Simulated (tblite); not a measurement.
**Geometry relaxation, with input and output: C$_{2}$H$_{9}$NOSSi**

System: C$_{2}$H$_{9}$NOSSi, SMILES CCN[SiH](O)S.
Method: GFN2-xTB, R-SCC (tblite 0.8.0).

The geometry: force field.

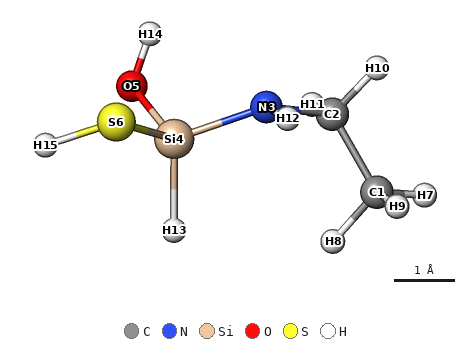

The input geometry (ball-and-stick view, seen at a tilt; atoms are numbered from 1 in the order of the input).

**The input (job.py)**
```python
"""GFN2-xTB geometry optimisation with ASE"""
import json
import numpy as np
from ase.io import read
from tblite.ase import TBLite
from ase.units import kJ, mol as mol_
from ase.units import Debye
from ase.optimize import BFGS

system = read("start.xyz")
start = system.get_positions()

system.calc = TBLite(method="GFN2-xTB", multiplicity=1, verbosity=0)
opt = BFGS(system, trajectory="opt.traj", logfile="-")
done = opt.run(fmax=0.2, steps=400)
print("converged:", done, "after", opt.nsteps, "steps")
print(f"E: {system.get_potential_energy() / (kJ / mol_):.6f} kJ/mol")
print(f"Dipole: {np.linalg.norm(system.get_dipole_moment()) / Debye:.4f} D")
print("Charges:", np.round(system.get_charges(), 4))
print("Final positions (angstrom):")
for a in system:
    print(f"{a.symbol:<2} {a.x:12.6f} {a.y:12.6f} {a.z:12.6f}")
print(f"largest displacement {np.linalg.norm(system.positions - start, axis=1).max():.4f} angstrom")
json.dump(dict(energy=system.get_potential_energy(), forces=system.get_forces().tolist(), dipole=system.get_dipole_moment().tolist(), charges=system.get_charges().tolist(),
               symbols=system.get_chemical_symbols(), start=start.tolist(), final=system.positions.tolist(), success=bool(done)), open("results.json", "w"))
```

**File start.xyz**
```
15

C     -0.686300    -1.859100     0.945600
C      0.347700    -1.360000    -0.032800
N      0.676400     0.048000     0.124200
Si    -0.064700     1.392300    -0.448100
O      0.149500     1.362400    -2.080200
S      0.789800     3.100400     0.392100
H     -0.893400    -2.883700     0.812000
H     -1.640400    -1.272200     0.750600
H     -0.431900    -1.629100     2.016100
H      1.251900    -1.957500     0.174100
H      0.038700    -1.565300    -1.044400
H      0.950200     0.229300     1.132700
H     -1.619400     1.317400    -0.124900
H      1.007400     1.057700    -2.268400
H      0.102700     3.968700    -0.319300
```

Launch command:
```bash
python job.py
```

**The program's output**
```
Step     Time          Energy          fmax
BFGS:    0 19:28:27     -568.958475        4.329838
BFGS:    1 19:28:27     -569.357989        1.889174
BFGS:    2 19:28:27     -569.448558        0.818827
BFGS:    3 19:28:27     -569.487394        0.433733
BFGS:    4 19:28:27     -569.502878        0.447121
BFGS:    5 19:28:27     -569.561258        0.481975
BFGS:    6 19:28:27     -569.576468        0.299032
BFGS:    7 19:28:27     -569.593533        0.340428
BFGS:    8 19:28:27     -569.607105        0.390977
BFGS:    9 19:28:27     -569.620480        0.320186
BFGS:   10 19:28:27     -569.629067        0.210033
BFGS:   11 19:28:27     -569.634781        0.191261
converged: True after 11 steps
E: -54961.401488 kJ/mol
Dipole: 3.2052 D
Charges: [-0.1161  0.0126 -0.3194  0.5731 -0.47   -0.4391  0.0442  0.0372  0.0419
  0.0355  0.026   0.1598 -0.0489  0.3179  0.1451]
Final positions (angstrom):
C     -0.723117    -1.839519     0.956570
C      0.377150    -1.352904     0.016189
N      0.734456     0.029591     0.269080
Si    -0.134435     1.322156    -0.445691
O      0.078546     1.314481    -2.055128
S      0.742886     3.078151     0.458699
H     -0.919979    -2.899970     0.820876
H     -1.640468    -1.294553     0.757448
H     -0.434066    -1.653045     1.991938
H      1.271311    -1.969450     0.157809
H      0.063282    -1.430234    -1.030974
H      1.081648     0.148485     1.212847
H     -1.582691     1.446553    -0.329259
H      0.937950     1.108054    -2.420023
H      0.125726     3.941504    -0.331080
largest displacement 0.2445 angstrom
```

**Trajectory as extended XYZ (Å, eV, eV/Å), 7 of the 12 frames kept, from step=0 to step=11**
```
15
Properties=species:S:1:pos:R:3:forces:R:3 step=0 energy=-568.95848
C    -0.6863   -1.8591    0.9456   -1.5714   2.3365   0.8275
C     0.3477   -1.3600   -0.0328    0.9014  -0.0863   0.6545
N     0.6764    0.0480    0.1242    1.9634  -2.1108   3.2306
Si   -0.0647    1.3923   -0.4481   -3.6170   0.8058  -1.9597
O     0.1495    1.3624   -2.0802   -1.3904   0.6078   0.8810
S     0.7898    3.1004    0.3921    0.5256   0.7621   0.6590
H    -0.8934   -2.8837    0.8120   -0.0979  -1.0246  -0.0274
H    -1.6404   -1.2722    0.7506    0.8682  -0.7503   0.2416
H    -0.4319   -1.6291    2.0161    0.0439  -0.3743  -1.0376
H     1.2519   -1.9575    0.1741    0.1338   0.2605  -0.2653
H     0.0387   -1.5653   -1.0444   -0.1701   0.2139  -0.3793
H     0.9502    0.2293    1.1327   -0.1458  -0.6424  -1.4309
H    -1.6194    1.3174   -0.1249    1.3482   0.4295  -0.5462
H     1.0074    1.0577   -2.2684    1.2622  -0.4522  -0.7310
H     0.1027    3.9687   -0.3193   -0.0542   0.0249  -0.1168
15
Properties=species:S:1:pos:R:3:forces:R:3 step=2 energy=-569.44856
C    -0.7173   -1.8251    0.9585    0.0251  -0.3522  -0.1308
C     0.3623   -1.3656   -0.0161   -0.0867   0.0565   0.1568
N     0.7065    0.0292    0.1669   -0.0295   0.3830  -0.1861
Si   -0.1391    1.3870   -0.4722   -0.4599  -0.6612   0.1473
O     0.1352    1.3702   -2.0722    0.0251  -0.0041  -0.0086
S     0.7999    3.1158    0.4062   -0.1090  -0.0683   0.0604
H    -0.8945   -2.8960    0.8140   -0.0184   0.2356   0.1562
H    -1.6277   -1.2848    0.7552   -0.3230   0.0978  -0.0044
H    -0.4302   -1.6367    1.9944    0.0585  -0.0772  -0.1631
H     1.2582   -1.9551    0.1683    0.2690  -0.1092  -0.0512
H     0.0363   -1.5571   -1.0490    0.0738   0.3221   0.2467
H     0.9533    0.2143    1.1202    0.3194  -0.2797   0.4312
H    -1.5854    1.3295   -0.1405    0.4348   0.3266  -0.4091
H     1.0188    1.0537   -2.2826   -0.2189   0.0952  -0.2313
H     0.1020    3.9699   -0.3218    0.0398   0.0352  -0.0138
15
Properties=species:S:1:pos:R:3:forces:R:3 step=4 energy=-569.50288
C    -0.7220   -1.8299    0.9545    0.0092   0.1056  -0.0609
C     0.3639   -1.3638   -0.0074    0.1207   0.0871   0.0226
N     0.7108    0.0381    0.1707    0.1002  -0.2423   0.3469
Si   -0.1610    1.3621   -0.4713    0.3804   0.0594  -0.0592
O     0.1330    1.3707   -2.0707   -0.1890  -0.0162   0.0812
S     0.7943    3.1123    0.4097   -0.2473  -0.2587  -0.0540
H    -0.8963   -2.8911    0.8206   -0.0716  -0.0819   0.0430
H    -1.6384   -1.2838    0.7561   -0.1113  -0.0197   0.0140
H    -0.4273   -1.6414    1.9850    0.0244  -0.0431  -0.0163
H     1.2689   -1.9579    0.1650    0.0289   0.0354  -0.0315
H     0.0392   -1.5411   -1.0390    0.0523   0.2429   0.1137
H     0.9678    0.1998    1.1344    0.2075  -0.1597   0.0583
H    -1.5687    1.3462   -0.1605   -0.2843   0.2371  -0.2507
H     1.0102    1.0577   -2.2952   -0.0733   0.0587  -0.2104
H     0.1040    3.9714   -0.3226    0.0531  -0.0046   0.0033
15
Properties=species:S:1:pos:R:3:forces:R:3 step=6 energy=-569.57647
C    -0.7314   -1.8259    0.9427    0.0314  -0.0439   0.1833
C     0.3809   -1.3558    0.0112   -0.0986  -0.1147  -0.0435
N     0.7286    0.0304    0.2146    0.0717  -0.0911   0.1625
Si   -0.1503    1.3258   -0.4685    0.0748   0.2544   0.1316
O     0.1129    1.3652   -2.0656   -0.1413  -0.1540  -0.0562
S     0.7557    3.0766    0.4110    0.0203   0.0585   0.1483
H    -0.9080   -2.8921    0.8352   -0.0355  -0.0208  -0.1306
H    -1.6649   -1.2866    0.7596    0.2575  -0.0786  -0.0204
H    -0.4204   -1.6534    1.9688   -0.0835   0.0676   0.1540
H     1.2881   -1.9582    0.1560   -0.1352  -0.0062   0.0585
H     0.0500   -1.4843   -1.0134    0.0091   0.0566  -0.2935
H     1.0194    0.1577    1.1705    0.1354   0.1092   0.1300
H    -1.5766    1.4031   -0.2265   -0.1241   0.0302  -0.2059
H     0.9803    1.0746   -2.3424   -0.0006   0.0528  -0.1987
H     0.1139    3.9722   -0.3238    0.0187  -0.1200  -0.0194
15
Properties=species:S:1:pos:R:3:forces:R:3 step=7 energy=-569.59353
C    -0.7328   -1.8268    0.9446    0.0767  -0.1149   0.1061
C     0.3827   -1.3571    0.0153   -0.1274  -0.0312  -0.0720
N     0.7362    0.0257    0.2332   -0.0677   0.1147  -0.0029
Si   -0.1439    1.3226   -0.4629   -0.0507   0.0172   0.0669
O     0.1027    1.3583   -2.0661   -0.0214  -0.2044   0.0259
S     0.7441    3.0670    0.4159    0.1330   0.2106   0.2321
H    -0.9127   -2.8928    0.8356   -0.0155  -0.0170  -0.1226
H    -1.6652   -1.2897    0.7599    0.2225  -0.0276  -0.0258
H    -0.4210   -1.6548    1.9691   -0.0828   0.0673   0.1914
H     1.2897   -1.9585    0.1552   -0.1348  -0.0660   0.0532
H     0.0537   -1.4648   -1.0148    0.0193   0.0123  -0.2011
H     1.0399    0.1482    1.1860    0.0880   0.1213   0.1012
H    -1.5831    1.4218   -0.2537    0.0533  -0.0329  -0.1866
H     0.9703    1.0818   -2.3633   -0.0998   0.0848  -0.1373
H     0.1177    3.9685   -0.3247    0.0073  -0.1342  -0.0283
15
Properties=species:S:1:pos:R:3:forces:R:3 step=9 energy=-569.62048
C    -0.7288   -1.8341    0.9535    0.0764  -0.0664  -0.0726
C     0.3784   -1.3588    0.0159    0.0221   0.1455   0.0029
N     0.7416    0.0237    0.2601   -0.2092   0.2078  -0.1247
Si   -0.1366    1.3227   -0.4522   -0.0473  -0.1699   0.0054
O     0.0864    1.3357   -2.0635    0.0489  -0.1715   0.1403
S     0.7376    3.0678    0.4376    0.1366   0.1748   0.1862
H    -0.9198   -2.8960    0.8278    0.0426  -0.0316  -0.0260
H    -1.6512   -1.2952    0.7587    0.0086   0.0729  -0.0092
H    -0.4274   -1.6527    1.9821   -0.0437  -0.0276   0.0570
H     1.2817   -1.9630    0.1573   -0.0827  -0.0889  -0.0187
H     0.0599   -1.4392   -1.0285    0.0225  -0.0223   0.1317
H     1.0709    0.1442    1.2091   -0.0376   0.0552  -0.0819
H    -1.5893    1.4430   -0.3010    0.2069  -0.0774  -0.1169
H     0.9518    1.0965   -2.3997   -0.1467   0.0904  -0.0440
H     0.1230    3.9546   -0.3279    0.0026  -0.0911  -0.0295
15
Properties=species:S:1:pos:R:3:forces:R:3 step=11 energy=-569.63478
C    -0.7231   -1.8395    0.9566   -0.0348   0.0520  -0.0646
C     0.3771   -1.3529    0.0162    0.0576   0.0507   0.0786
N     0.7345    0.0296    0.2691   -0.0476  -0.0085  -0.0024
Si   -0.1344    1.3222   -0.4457    0.0634   0.0836   0.0372
O     0.0785    1.3145   -2.0551   -0.0249  -0.0785   0.0581
S     0.7429    3.0781    0.4587   -0.0034  -0.0368   0.0118
H    -0.9200   -2.9000    0.8209    0.0801   0.0062   0.0162
H    -1.6405   -1.2946    0.7574   -0.0678   0.0585   0.0076
H    -0.4341   -1.6530    1.9919   -0.0115  -0.0983  -0.0932
H     1.2713   -1.9694    0.1578    0.0179  -0.0110  -0.0416
H     0.0633   -1.4302   -1.0310   -0.0111  -0.0106   0.1906
H     1.0817    0.1485    1.2128   -0.0724   0.0345  -0.1168
H    -1.5827    1.4466   -0.3293    0.0828  -0.0515  -0.0519
H     0.9379    1.1080   -2.4200   -0.0520   0.0591  -0.0275
H     0.1257    3.9415   -0.3311    0.0236  -0.0492  -0.0021
```

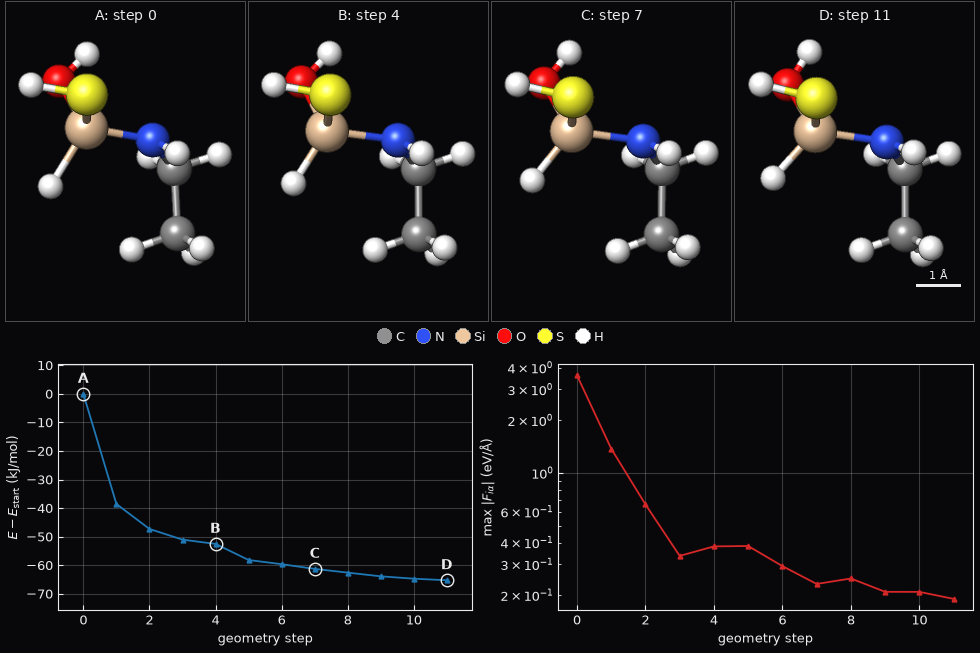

Frames of the relaxation (ball-and-stick view, seen at a tilt) above the curves, on which the letters mark them (steps are counted from 0).

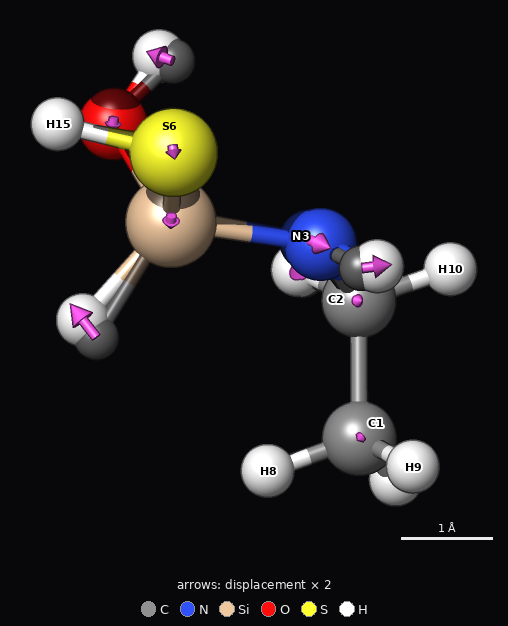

Start (faint) and end (solid) with the displacements as pink arrows, magnified 2 times (ball-and-stick view, seen at a tilt). The two geometries are laid on each other by the best rigid fit. After 11 geometry steps the energy has fallen by 65.3 kJ/mol. The largest force component goes from 3.6 to 0.19 eV/Å. The atom that moves furthest after the best rigid fit is H13 (0.24 Å). Largest moves by element: H 0.24 Å, N 0.16 Å, Si 0.10 Å, O 0.09 Å, S 0.08 Å, C 0.06 Å. Among the contacts that change: Si4–H13 1.590 → 1.458 Å, N3–Si4 1.638 → 1.714 Å, Si4–S6 2.087 → 2.161 Å, C1–H8 1.137 → 1.085 Å. Among the angles that change: N3–Si4–H13 109.4° → 122.3°, Si4–O5–H14 109.1° → 119.8°, Si4–N3–H12 108.0° → 118.3°. (Atoms are counted from 1 in the order of the input.)

**Results in brief**

```json
{"quantity": "outcome", "value": "converged"}
{"quantity": "total energy", "value": "−20.933692 hartree"}
{"quantity": "largest force", "value": "0.191 eV/Å"}
{"quantity": "dipole moment", "value": "3.21 D"}
{"quantity": "hardware", "value": "1 thread of Intel Xeon (Granite Rapids), 16 GiB of memory available, shared host"}
{"quantity": "peak memory", "value": "0.11 GiB"}
```

**Remarks**

Settings chosen away from the usual ones: fmax. These settings are looser than, or depart from, a standard set-up, so the numbers are not reference values for this system.

Run time: the tblite run behind this (15 atoms in its input) took 0.48 s on one thread of Intel Xeon 6975P-C (Granite Rapids). The machine was shared with other jobs.
